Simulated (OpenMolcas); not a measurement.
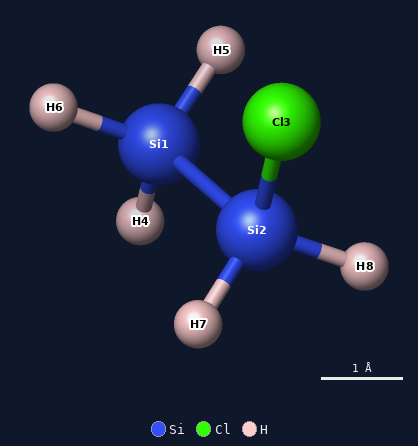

Figure 1. The input geometry (ball-and-stick view, seen at a tilt; atoms are numbered from 1 in the order of the input).

Si₂H₅Cl: single-point calculation (part 1 of 2)

System: Si₂H₅Cl.
Method: CASPT2/ANO-RCC-VDZP, DKH2, PCM solvent methanol (OpenMolcas 26.06).

The geometry comes from this level: PBE0-D4/def2-TZVP.

**What the program printed**
```
--- Start Module: gateway ---

                                              &GATEWAY

                       available to each process: 1.9 GB of memory, 1 thread

++    Symmetry information:
      ---------------------

                    Character Table for C1

                             E
                    a        1  x, y, xy, Rz, z, xz, Ry, yz, Rx, I
--

++    Basis set information:
      ----------------------

      Basis set label: SI.ANO-RCC...4S3P1D.

      Electronic valence basis set:
      ------------------
      Associated Effective Charge  14.000000 au
      Associated Actual Charge     14.000000 au
      Nuclear Model: Point charge

      Shell  nPrim  nBasis  Cartesian Spherical Contaminant
         s      17       4        X
         p      12       3        X
         d       5       1                 X

      Basis set label: CL.ANO-RCC...4S3P1D.

      Electronic valence basis set:
      ------------------
      Associated Effective Charge  17.000000 au
      Associated Actual Charge     17.000000 au
      Nuclear Model: Point charge

      Shell  nPrim  nBasis  Cartesian Spherical Contaminant
         s      17       4        X
         p      12       3        X
         d       5       1                 X

      Basis set label: H.ANO-RCC...2S1P.

      Electronic valence basis set:
      ------------------
      Associated Effective Charge   1.000000 au
      Associated Actual Charge      1.000000 au
      Nuclear Model: Point charge

      Shell  nPrim  nBasis  Cartesian Spherical Contaminant
         s       8       2        X
         p       4       1        X
--

++    Molecular structure info:
      -------------------------

                    ************************************************
                    **** Cartesian Coordinates / bohr, angstrom ****
                    ************************************************

     Center  Label                x              y              z                     x              y              z
        1      SI1             -1.335092       1.666360      -0.737560             -0.706500       0.881800      -0.390300
        2      SI2              1.083569      -1.774075       0.615862              0.573400      -0.938800       0.325900
        3      CL3              4.595058      -0.477912       1.715871              2.431600      -0.252900       0.908000
        4      H4              -3.879608       0.774977      -1.536347             -2.053000       0.410100      -0.813000
        5      H5              -0.064818       2.911501      -2.910178             -0.034300       1.540700      -1.540000
        6      H6              -1.614771       3.506765       1.364571             -0.854500       1.855700       0.722100
        7      H7              -0.078991      -3.066648       2.818338             -0.041800      -1.622800       1.491400
        8      H8               1.468695      -3.648872      -1.436003              0.777200      -1.930900      -0.759900

                    ***************************************
                    *    InterNuclear Distances / bohr    *
                    ***************************************

               1 SI1           2 SI2           3 CL3           4 H4            5 H5            6 H6
    1 SI1      0.000000
    2 SI2      4.417948        0.000000
    3 CL3      6.766380        3.901361        0.000000
    4 H4       2.811972        5.980200        9.163330        0.000000
    5 H5       2.807889        5.975481        7.389377        4.583096        0.000000
    6 H6       2.807893        5.977363        7.386680        4.583392        4.585867        0.000000
    7 H7       6.051740        2.805920        5.455613        6.940176        8.279756        6.905201
    8 H8       6.049855        2.805946        5.455589        6.941531        6.896619        8.279741

               7 H7            8 H8
    7 H7       0.000000
    8 H8       4.564398        0.000000

                    *******************************************
                    *    InterNuclear Distances / angstrom    *
                    *******************************************

               1 SI1           2 SI2           3 CL3           4 H4            5 H5            6 H6
    1 SI1      0.000000
    2 SI2      2.337877        0.000000
    3 CL3      3.580614        2.064511        0.000000
    4 H4       1.488032        3.164585        4.849025        0.000000
    5 H5       1.485871        3.162088        3.910290        2.425270        0.000000
    6 H6       1.485873        3.163084        3.908862        2.425426        2.426736        0.000000
    7 H7       3.202443        1.484829        2.886986        3.672583        4.381458        3.654075
    8 H8       3.201445        1.484843        2.886973        3.673300        3.649534        4.381450

               7 H7            8 H8
    7 H7       0.000000
    8 H8       2.415375        0.000000

                    **************************************
                    *    Valence Bond Angles / degree    *
                    **************************************
                          Atom centers                 Phi
                      4 H4       1 SI1      5 H5       109.28
                      4 H4       1 SI1      6 H6       109.29
                      5 H5       1 SI1      6 H6       109.49
                      7 H7       2 SI2      8 H8       108.85
--

            Nuclear Potential Energy            191.50826174 au

--- Stop Module: gateway /rc=_RC_ALL_IS_WELL_ ---

--- Start Module: seward ---

                                              &SEWARD

                       available to each process: 1.9 GB of memory, 1 thread

               SEWARD will generate:
                  Multipole Moment integrals up to order  2
                  Kinetic Energy integrals
                  Nuclear Attraction integrals (point charge)
                  One-Electron Hamiltonian integrals
                  Velocity integrals
                  Relativistic Douglas-Kroll-Hess integrals:
                    - Parametrization         : EXP
                    - DKH order of Hamiltonian: 2
                    - DKH order of Properties : 0
                         - multipole moment operators
                         - electric potential operators
                         - contact operators
                  Reaction Field integrals (PCM)
                  Orbital angular momentum around (  1.5573  -0.2005   0.5719 )
                  Velocity quadrupole around (  1.5573  -0.2005   0.5719 )
                  Atomic mean-field integrals
                  RI decomposed two-electron repulsion integrals stored Cholesky style
                   - acCD auxiliary basis
                   - CD Threshold:   1.00E-04

                   Integrals are discarded if absolute value <: 1.00E-14
                   Integral cutoff threshold is set to       <: 1.00E-16

            Nuclear Potential Energy            191.50826174 au

      Basis set specifications :
      Symmetry species         a
      Basis functions           79

--- Stop Module: seward /rc=_RC_ALL_IS_WELL_ ---
--- Module seward spent 1 second ---

--- Start Module: rasscf ---

                                              &RASSCF

                       available to each process: 1.9 GB of memory, 1 thread

      Header of the ONEINT file:
      --------------------------

      OrdInt status: non-squared

      Cartesian coordinates in angstrom:
      -----------------------------------------------------
      No.  Label        X            Y            Z
      -----------------------------------------------------
       1   SI1       -0.70650000   0.88180000  -0.39030000
       2   SI2        0.57340000  -0.93880000   0.32590000
       3   CL3        2.43160000  -0.25290000   0.90800000
       4   H4        -2.05300000   0.41010000  -0.81300000
       5   H5        -0.03430000   1.54070000  -1.54000000
       6   H6        -0.85450000   1.85570000   0.72210000
       7   H7        -0.04180000  -1.62280000   1.49140000
       8   H8         0.77720000  -1.93090000  -0.75990000
      -----------------------------------------------------
      Nuclear repulsion energy =  191.50826174

++    Wave function specifications:
      -----------------------------

      Number of closed shell electrons          48
      Number of electrons in active shells       2
      Max number of holes in RAS1 space          0
      Max nr of electrons in RAS3 space          0
      Number of inactive orbitals               24
      Number of active orbitals                  2
      Number of secondary orbitals              53
      Spin quantum number                      0.0
      State symmetry                             1
--

++    Orbital specifications:
      -----------------------

      Symmetry species                           1
                                                 a
      Frozen orbitals                            0
      Inactive orbitals                         24
      Active orbitals                            2
      RAS1 orbitals                              0
      RAS2 orbitals                              2
      RAS3 orbitals                              0
      Secondary orbitals                        53
      Deleted orbitals                           0
      Number of basis functions                 79
--

++    CI expansion specifications:
      ----------------------------

      Number of CSFs                             3
      Number of spin combinations                3
      Number of determinants                     4
      Number of root(s) required                 1
      Root chosen for geometry opt.              1
      CI root used                               1

      highest root included in the CI            1
      max. size of the explicit Hamiltonian      3
--

++    Optimization specifications:
      ----------------------------

      RASSCF algorithm: LK RI/DF
      Maximum number of macro iterations       200
      Maximum number of SX iterations          100
      Threshold for RASSCF energy            1.000E-08
      Threshold for max MO rotation          1.000E-01
      Threshold for max BLB element          1.000E-04
      Level shift parameter                  5.000E-01
      Make Quasi-Newton update

      Polarizable Continuum Model (PCM) activated
      Solvent: methanol
      Version: Dielectric
      Average area for surface element on the cavity boundary: 0.4000 angstrom^2
      Minimum radius for added spheres: 0.2000 angstrom
      Calculation type: equilibrium

      Reaction field from state:            1
--

      The MO-coefficients are taken from the file:
      step2.RasOrb
      Title: RASSCF average (pseudo-natural) orbitals

      Total molecular charge    0.00

      ************************************************************************************************************************
      *                                            Wave function control section                                             *
      ************************************************************************************************************************

                                         RASSCF iterations: Energy and convergence statistics
                                         ----------------------------------------------------

          iter iter root      energy       change     param      element    value   shift minimum  type update hh:mm:ss
 Nr of preliminary CI iterations:   1
      Total energies have been shifted. Add                -1000.00 au
        1   1   30    1   -43.15651232    0.00E+00  -2.78E-02   19  62 1  7.30E-02*  0.01   0.00    SX    NO    0:00:00
        2   1   12    1   -43.19164180   -3.51E-02* -1.62E-02   19  62 1  2.21E-02*  0.02   0.00    SX    NO    0:00:00
        3   1   10    1   -43.19800673   -6.36E-03* -9.54E-03   19  29 1 -1.22E-02*  0.02   0.00    SX    NO    0:00:00
        4   1   10    1   -43.19942905   -1.42E-03* -6.20E-03   19  29 1 -6.80E-03*  0.03   0.00    SX    NO    0:00:00
        5   1    9    1   -43.19979700   -3.68E-04* -5.89E-03   19  29 1 -3.70E-03*  0.03   1.99    LS   YES    0:00:00
        6   1    9    1   -43.19993458   -1.38E-04* -5.66E-03   19  29 1 -7.89E-04*  0.03   1.16    QN   YES    0:00:00
        7   1    8    1   -43.19994883   -1.42E-05* -7.80E-03   19  62 1 -3.05E-04*  0.03   1.50    QN   YES    0:00:00
        8   1    8    1   -43.19995620   -7.38E-06* -5.32E-03   19  29 1  3.31E-04*  0.03   1.34    QN   YES    0:00:00
        9   1    8    1   -43.19995872   -2.52E-06* -3.91E-03   19  29 1  2.59E-04*  0.03   1.47    QN   YES    0:00:00
       10   1    7    1   -43.19995981   -1.08E-06* -8.58E-04   24  29 1 -8.74E-05   0.03   1.25    QN   YES    0:00:00
       11   1    6    1   -43.19995998   -1.75E-07* -1.25E-04   24  29 1 -3.62E-05   0.03   1.26    QN   YES    0:00:00
       12   1    6    1   -43.19996001   -2.58E-08*  1.03E-04   19  29 1 -1.24E-05   0.03   1.18    QN   YES    0:00:00
       13   1    5    1   -43.19996001   -4.18E-09   1.07E-04   19  62 1 -5.31E-06   0.03   1.37    QN   YES    0:00:00
      Convergence after 13 iterations
       14   1    5    1   -43.19996001   -1.58E-09   1.07E-04   21  29 1 -3.23E-06   0.03   1.37    QN   YES    0:00:00

      ************************************************************************************************************************
                                                      Wave function printout:
                       occupation of active orbitals, and spin coupling of open shells (u,d: Spin up or down)
      ************************************************************************************************************************

      Note: transformation to natural orbitals
      has been made, which may change the order of the CSFs.

      printout of CI-coefficients larger than  0.05 for root  1
      energy=   -1043.199960
      conf/sym  11     Coeff  Weight
             1  20   0.99560 0.99122
             3  02  -0.09372 0.00878

      Natural orbitals and occupation numbers for root  1
      sym 1:   1.982434   0.017566

      ************************************************************************************************************************
      *                                                    Final results                                                     *
      ************************************************************************************************************************

++    Final optimization conditions:
      ------------------------------

      Average CI energy                           -1043.19996001
      RASSCF energy for state  1                  -1043.19996001
      Super-CI energy                                -0.00000000
      RASSCF energy change                           -0.00000000
      Max change in MO coefficients               1.021E-04
      Max non-diagonal density matrix element     1.070E-04
      Maximum BLB matrix element                 -3.235E-06
      (orbital pair  21,  29 in symmetry   1)
      Norm of electronic gradient            1.268E-05
--

      Final state energy(ies):
      ------------------------

::    RASSCF root number  1 Total energy:  -1043.19996001

++    Molecular orbitals:
      -------------------

      Pseudonatural active orbitals and approximate occupation numbers

      MOLECULAR ORBITALS FOR SYMMETRY SPECIES 1: a
```

Time and hardware: the OpenMolcas run behind this (8 atoms in its input) took 16 s (wall time) on one thread of Intel Xeon 6975P-C (Granite Rapids). Command: `pymolcas step4.input > step4.log`. The host was shared, so the time is rough.
